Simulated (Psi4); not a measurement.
**C2H3O+ (SMILES CC#[O+]) at CASSCF(8,8)/def2-SVP (density fitting, density fitting for correlation, nat orbs yes, sweep point 6)**

Aim: the energy change on altering one bond length of C2H3O+ at CASSCF(8,8)/def2-SVP (density fitting, density fitting for correlation, nat orbs yes, sweep point 6), from 2 runs. 

The calculation is run with Psi4 1.11.

### 1 The system as given

C2H3O+ has 6 atoms, charge +1, and is taken as a singlet. As SMILES, `CC#[O+]`. The coordinates come from a PBE0-D4/def2-TZVP relaxation.

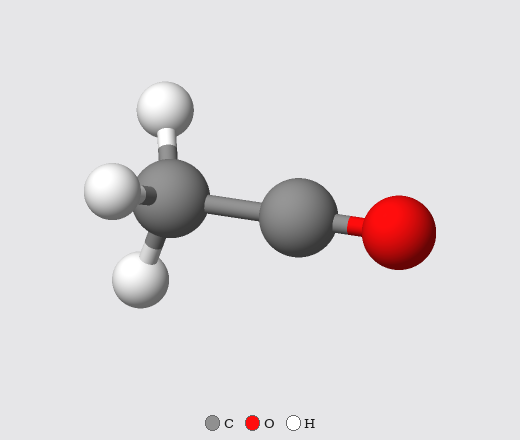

Viewed from a chosen angle; carbon grey, oxygen red, hydrogen white.

### 2 A single-point energy at CASSCF(8,8)/def2-SVP (density fitting, density fitting for correlation, nat orbs yes, sweep point 6)

The input, calc.dat:

```
memory 1.6 GB

molecule geom {
  1 1
  C     -0.321600     0.308400    -0.192600
  C      0.617700    -0.592600     0.370000
  O      1.353900    -1.298000     0.810700
  H     -0.073700     0.447100    -1.253200
  H     -1.324100    -0.126000    -0.083500
  H     -0.252100     1.261200     0.348500
  symmetry c1
}

set puream true
set scf_type df
set restricted_docc [7]
set active [8]
set mcscf_type df
set mcscf_maxiter 80
set mcscf_r_convergence 0.0001
set mcscf_e_convergence 1e-06
set nat_orbs true

result, w = energy('casscf/def2-SVP', return_wfn=True)
```

Run with:

```
$ psi4 -i calc.dat -o calc.out -n 1
```

calc.out:

```text
Psi4 1.11 release

   => Loading Basis Set <=

    Name: DEF2-SVP
    Role: ORBITAL
    Keyword: BASIS

         ---------------------------------------------------------
                                   SCF
                              RHF Reference
                        1 Threads,   1525 MiB Core
         ---------------------------------------------------------

  ==> Geometry <==

    Molecular point group: c1
    Full point group: C1

    Geometry (in Angstrom), charge = 1, multiplicity = 1:

       Center              X                  Y                   Z               Mass
    ------------   -----------------  -----------------  -----------------  -----------------
         C           -0.868945089811     0.833224796479    -0.520365513266    12.000000000000
         C            0.070354910189    -0.067775203521     0.042234486734    12.000000000000
         O            0.806554910189    -0.773175203521     0.482934486734    15.994914619570
         H           -0.621045089811     0.971924796479    -1.580965513266     1.007825032230
         H           -1.871445089811     0.398824796479    -0.411265513266     1.007825032230
         H           -0.799445089811     1.786024796479     0.020734486734     1.007825032230

  Running in c1 symmetry.

  Rotational constants: A =      5.13074  B =      0.30982  C =      0.30982 [cm^-1]
  Rotational constants: A = 153815.79850  B =   9288.11035  C =   9288.09773 [MHz]
  Nuclear repulsion =   64.708135160100070

  Charge       = 1
  Multiplicity = 1
  Electrons    = 22
  Nalpha       = 11
  Nbeta        = 11

  ==> Algorithm <==

  SCF Algorithm Type is DF.
  DIIS enabled.
  MOM disabled.
  Fractional occupation disabled.
  Guess Type is SAD.
  Energy threshold   = 1.00e-08
  Density threshold  = 1.00e-08
  Integral threshold = 1.00e-12

  ==> Primary Basis <==

  Basis Set: DEF2-SVP
    Blend: DEF2-SVP
    Number of shells: 27
    Number of basis functions: 57
    Number of Cartesian functions: 60
    Spherical Harmonics?: true
    Max angular momentum: 2

   => Loading Basis Set <=

    Name: (DEF2-SVP AUX)
    Role: JKFIT
    Keyword: DF_BASIS_SCF

  ==> Integral Setup <==

  DFHelper Memory: AOs need 0.008 GiB; user supplied 1.118 GiB.
  SCF_SUBTYPE=INCORE selected. In-core MEM_DF algorithm will be used.
  Using in-core AOs.

  ==> MemDFJK: Density-Fitted J/K Matrices <==

    J tasked:                   Yes
    K tasked:                   Yes
    wK tasked:                   No
    Memory [MiB]:              1144
    Algorithm:                 Core
    Schwarz Cutoff:           1E-12
    Mask sparsity (%):       0.0616
    Fitting Condition:        1E-10

   => Auxiliary Basis Set <=

  Basis Set: (DEF2-SVP AUX)
    Blend: DEF2-UNIVERSAL-JKFIT
    Number of shells: 93
    Number of basis functions: 281
    Number of Cartesian functions: 331
    Spherical Harmonics?: true
    Max angular momentum: 4

  Minimum eigenvalue in the overlap matrix is 1.8466912935E-03.
  Reciprocal condition number of the overlap matrix is 3.5329481853E-04.
    Using symmetric orthogonalization.

  ==> Pre-Iterations <==

  SCF Guess: Superposition of Atomic Densities via on-the-fly atomic UHF (no occupation information).

   -------------------------
    Irrep   Nso     Nmo
   -------------------------
     A         57      57
   -------------------------
    Total      57      57
   -------------------------

  ==> Iterations <==

                           Total Energy        Delta E     RMS |[F,P]|

   @DF-RHF iter SAD:  -151.59640824552346   -1.51596e+02   0.00000e+00
   @DF-RHF iter   1:  -151.85180509700427   -2.55397e-01   7.10130e-03 DIIS/ADIIS
   @DF-RHF iter   2:  -151.90582462798460   -5.40195e-02   5.14896e-03 DIIS/ADIIS
   @DF-RHF iter   3:  -151.93732438301734   -3.14998e-02   1.10676e-03 DIIS/ADIIS
   @DF-RHF iter   4:  -151.93969247817085   -2.36810e-03   2.98693e-04 DIIS/ADIIS
   @DF-RHF iter   5:  -151.93996753291671   -2.75055e-04   6.16890e-05 DIIS
   @DF-RHF iter   6:  -151.93998259310328   -1.50602e-05   1.36891e-05 DIIS
   @DF-RHF iter   7:  -151.93998304699892   -4.53896e-07   3.25405e-06 DIIS
   @DF-RHF iter   8:  -151.93998307645489   -2.94560e-08   7.64962e-07 DIIS
   @DF-RHF iter   9:  -151.93998307796946   -1.51456e-09   1.40049e-07 DIIS
   @DF-RHF iter  10:  -151.93998307802386   -5.43992e-11   2.88292e-08 DIIS
   @DF-RHF iter  11:  -151.93998307802593   -2.07478e-12   3.28408e-09 DIIS
  Energy and wave function converged.

  ==> Post-Iterations <==

    Orbital Energies [Eh]
    ---------------------

    Doubly Occupied:

       1A    -20.972199     2A    -11.720718     3A    -11.547887
       4A     -1.815723     5A     -1.345635     6A     -1.066112
       7A     -0.963756     8A     -0.961863     9A     -0.961858
      10A     -0.847447    11A     -0.847428

    Virtual:

      12A     -0.138109    13A     -0.138108    14A     -0.050545
      15A      0.039944    16A      0.039957    17A      0.061231
      18A      0.151085    19A      0.382884    20A      0.382891
      21A      0.433881    22A      0.440524    23A      0.440531
      24A      0.548820    25A      0.615491    26A      0.626015
      27A      0.626041    28A      0.756504    29A      0.864541
      30A      0.995733    31A      0.995736    32A      1.073093
      33A      1.185116    34A      1.185139    35A      1.452600
      36A      1.503585    37A      1.519482    38A      1.519506
      39A      1.613326    40A      1.613333    41A      1.777654
      42A      1.777718    43A      1.892642    44A      2.134421
      45A      2.134439    46A      2.199340    47A      2.498255
      48A      2.498261    49A      2.688504    50A      2.688527
      51A      2.698107    52A      2.940661    53A      2.940681
      54A      3.187040    55A      3.442396    56A      3.442422
      57A      3.875353

    Final Occupation by Irrep:
              A
    DOCC [    11 ]
    NA   [    11 ]
    NB   [    11 ]

  @DF-RHF Final Energy:  -151.93998307802593

   => Energetics <=

    Nuclear Repulsion Energy =             64.7081351601000705
    One-Electron Energy =                -327.1949796634335144
    Two-Electron Energy =                 110.5468614253074975
    Total Energy =                       -151.9399830780259322

Computation Completed

Properties will be evaluated at   0.000000,   0.000000,   0.000000 [a0]

Properties computed using the SCF density matrix

 Multipole Moments:

 ------------------------------------------------------------------------------------
     Multipole            Electronic (a.u.)      Nuclear  (a.u.)        Total (a.u.)
 ------------------------------------------------------------------------------------

 L = 1.  Multiply by 2.5417464519 to convert [e a0] to [Debye]
 Dipole X            :          2.1750811           -3.0822134           -0.9071322
 Dipole Y            :         -2.0862903            2.9556645            0.8693742
 Dipole Z            :          1.3027847           -1.8458973           -0.5431127
 Magnitude           :                                                    1.3688213

 ------------------------------------------------------------------------------------

	total time  =          1 seconds =       0.02 minutes
  Constructing Basis Sets for MCSCF...

   => Loading Basis Set <=

    Name: (DEF2-SVP AUX)
    Role: JKFIT
    Keyword: DF_BASIS_SCF

         ---------------------------------------------------------
                Multi-Configurational Self-Consistent Field
                            (a 'D E T C I' module)

         ---------------------------------------------------------

   ==> Parameters <==

    EX LEVEL       =        8      H0 BLOCKSIZE  =     1000
    VAL EX LEVEL   =        0      H0 GUESS SIZE =     1000
    H0COUPLINGSIZE =        0      H0 COUPLING   =       NO
    MAXITER        =       12      NUM PRINT     =       20
    NUM ROOTS      =        1      ICORE         =        1
    PRINT LVL      =        1      FCI           =      YES
    R CONV         = 1.00e-07      MIXED         =      YES
    E CONV         = 1.00e-06      MIXED4        =      YES
    R4S            =       NO      REPL OTF      =       NO
    DIAG METHOD    =      SEM      FOLLOW ROOT   =        0
    PRECONDITIONER = DAVIDSON      UPDATE        = DAVIDSON
    S              =   0.0000      Ms0           =      YES
    GUESS VECTOR   =  H0BLOCK      OPENTYPE      =     NONE
    COLLAPSE SIZE  =        1      HD AVG        = EVANGELISTI
    MAX NUM VECS   =       13      REF SYM       =     AUTO
    IOPEN        =       NO

    EX ALLOW       =  1  1  1  1  1  1  1  1
    STATE AVERAGE  =  0(1.00)

   ==> CI Orbital and Space information <==

   ------------------------------------
               Space    Total     A
   ------------------------------------
                 Nso       57    57
                 Nmo       57    57
               Ndocc       11    11
               Nsocc        0     0
   ------------------------------------
               MCSCF Spaces
   ------------------------------------
         Frozen DOCC        0     0
     Restricted DOCC        7     7
              Active        8     8
     Restricted UOCC       42    42
         Frozen UOCC        0     0
   ------------------------------------

   ==> Setting up CI strings <==

    There are 70 alpha and 70 beta strings
    The CI space requires 4900 (4.90E+03) determinants and 1 blocks

   ==> Setting up DF-MCSCF integrals <==

  DFHelper Memory: AOs need 0.008 GiB; user supplied 1.192 GiB.
  SCF_SUBTYPE=INCORE selected. In-core MEM_DF algorithm will be used.
  Using in-core AOs.

  ==> MemDFJK: Density-Fitted J/K Matrices <==

    J tasked:                   Yes
    K tasked:                   Yes
    wK tasked:                   No
    Memory [MiB]:              1220
    Algorithm:                 Core
    Schwarz Cutoff:           1E-12
    Mask sparsity (%):       0.0616
    Fitting Condition:        1E-10

   => Auxiliary Basis Set <=

  Basis Set: (DEF2-SVP AUX)
    Blend: DEF2-UNIVERSAL-JKFIT
    Number of shells: 93
    Number of basis functions: 281
    Number of Cartesian functions: 331
    Spherical Harmonics?: true
    Max angular momentum: 4

  DFHelper Memory: AOs need 0.008 GiB; user supplied 1.192 GiB.
  SCF_SUBTYPE=INCORE selected. In-core MEM_DF algorithm will be used.
  Using in-core AOs.

   ==> Starting DF-MCSCF iterations <==

           Iter         Total Energy       Delta E   Orb RMS    CI RMS  NCI NORB
   @DF-MCSCF  1:   -151.990438309632   -5.0455e-02  6.22e-03  5.14e-07    9    1  Initial CI
      Warning! Maxstep = 0.56, scaling to 0.50
   @DF-MCSCF  2:   -152.027624978111   -3.7187e-02  3.80e-03  2.70e-06   10    1  TS
   @DF-MCSCF  3:   -152.038858058640   -1.1233e-02  1.90e-03  1.50e-06   10    1  TS
   @DF-MCSCF  4:   -152.046308646395   -7.4506e-03  1.42e-03  7.11e-07   10    1  TS, DIIS
   @DF-MCSCF  5:   -152.051691485196   -5.3828e-03  1.11e-03  9.93e-07    9    1  TS, DIIS
   @DF-MCSCF  6:   -152.054832733273   -3.1412e-03  6.43e-04  6.69e-07    9    1  TS, DIIS
   @DF-MCSCF  7:   -152.055683721727   -8.5099e-04  4.56e-04  2.57e-07    9    1  TS, DIIS
   @DF-MCSCF  8:   -152.056402848913   -7.1913e-04  2.59e-04  2.72e-07    9    1  TS, DIIS
   @DF-MCSCF  9:   -152.056583983434   -1.8113e-04  1.64e-04  1.28e-07    9    1  TS, DIIS
   @DF-MCSCF 10:   -152.056651305564   -6.7322e-05  1.09e-04  8.71e-08    9    1  TS, DIIS
   @DF-MCSCF 11:   -152.056685071676   -3.3766e-05  5.64e-05  8.67e-08    9    1  TS, DIIS
   @DF-MCSCF 12:   -152.056689803689   -4.7320e-06  2.96e-05  4.32e-08    8    1  TS, DIIS
   @DF-MCSCF 13:   -152.056692252440   -2.4488e-06  1.43e-05  1.91e-08    9    1  TS, DIIS
   @DF-MCSCF 14:   -152.056692820074   -5.6763e-07  5.57e-06  6.44e-09    9    1  TS, DIIS

          @DF-MCSCF has converged!

   @DF-MCSCF Final Energy: -152.056692820074431

   Computing CI Natural Orbitals

   ==> Starting CI iterations <==

    H0 Block Eigenvalue = -152.05132964

    Simultaneous Expansion Method (Block Davidson Method)
    Using 1 initial trial vectors

     Iter   Root       Total Energy       Delta E      C RMS

   @CI  0:     0   -152.051329642610   -1.7678E+01   1.2801E-01
   @CI  1:     0   -152.056236873285   -4.9072E-03   3.5627E-02
   @CI  2:     0   -152.056625818045   -3.8894E-04   1.3719E-02
   @CI  3:     0   -152.056687828855   -6.2011E-05   3.7809E-03
   @CI  4:     0   -152.056692400423   -4.5716E-06   1.0082E-03
   @CI  5:     0   -152.056692783012   -3.8259E-07   3.1588E-04 c

   ==> Energetics <==

    SCF energy =         -151.939983078025932
    Total MCSCF energy = -152.056692820074431

   ==> MCSCF root 0 information <==

    MCSCF Root 0 energy =  -152.056692783012124

   Active Space Natural occupation numbers:

         A   1.983479         A   1.981343         A   1.948540
         A   1.948135         A   0.052269         A   0.051582
         A   0.017396         A   0.017257

   The 20 most important determinants:

    *   1    0.965812  (    0,    0)  8AX 9AX 10AX 11AX
    *   2   -0.116496  (    6,    6)  8AX 9AX 11AX 13AX
    *   3   -0.116471  (    1,    1)  8AX 9AX 10AX 12AX
    *   4   -0.079458  (    1,    6)  8AX 9AX 10AA 11AB 12AA 13AB
    *   5   -0.079458  (    6,    1)  8AX 9AX 10AB 11AA 12AB 13AA
    *   6   -0.060903  (   37,   37)  8AX 10AX 11AX 15AX
    *   7   -0.058559  (   18,   18)  9AX 10AX 11AX 14AX
    *   8   -0.057454  (    0,    9)  8AX 9AX 10AA 11AA 12AB 13AB
    *   9   -0.057454  (    9,    0)  8AX 9AX 10AB 11AB 12AA 13AA
    *  10    0.045078  (   18,   37)  8AB 9AA 10AX 11AX 14AA 15AB
    *  11    0.045078  (   37,   18)  8AA 9AB 10AX 11AX 14AB 15AA
    *  12    0.032743  (   17,   38)  8AA 9AB 10AX 11AX 14AA 15AB
    *  13    0.032743  (   38,   17)  8AB 9AA 10AX 11AX 14AB 15AA
    *  14   -0.032062  (   17,   17)  8AX 10AX 11AX 14AX
    *  15    0.029113  (    9,    9)  8AX 9AX 12AX 13AX
    *  16   -0.024210  (   38,   38)  9AX 10AX 11AX 15AX
    *  17   -0.022004  (    2,    5)  8AX 9AX 10AB 11AA 12AA 13AB
    *  18   -0.022004  (    5,    2)  8AX 9AX 10AA 11AB 12AB 13AA
    *  19   -0.015124  (    2,    2)  8AX 9AX 11AX 12AX
    *  20   -0.015016  (    5,    5)  8AX 9AX 10AX 13AX

Properties will be evaluated at   0.000000,   0.000000,   0.000000 [a0]

Properties computed using the CASSCF density matrix

 Multipole Moments:

 ------------------------------------------------------------------------------------
     Multipole            Electronic (a.u.)      Nuclear  (a.u.)        Total (a.u.)
 ------------------------------------------------------------------------------------

 L = 1.  Multiply by 2.5417464519 to convert [e a0] to [Debye]
 Dipole X            :          2.3860088           -3.0822134           -0.6962046
 Dipole Y            :         -2.2734704            2.9556645            0.6821942
 Dipole Z            :          1.4363904           -1.8458973           -0.4095070
 Magnitude           :                                                    1.0572538

 ------------------------------------------------------------------------------------

    Psi4 run time: 0:00:15.63
```

Run time: 18 s. Hardware: 1 thread of AMD EPYC 7R43 (Zen 3), shared host; peak memory 0.23 GiB.

(Part 1 of 2 ends here.)
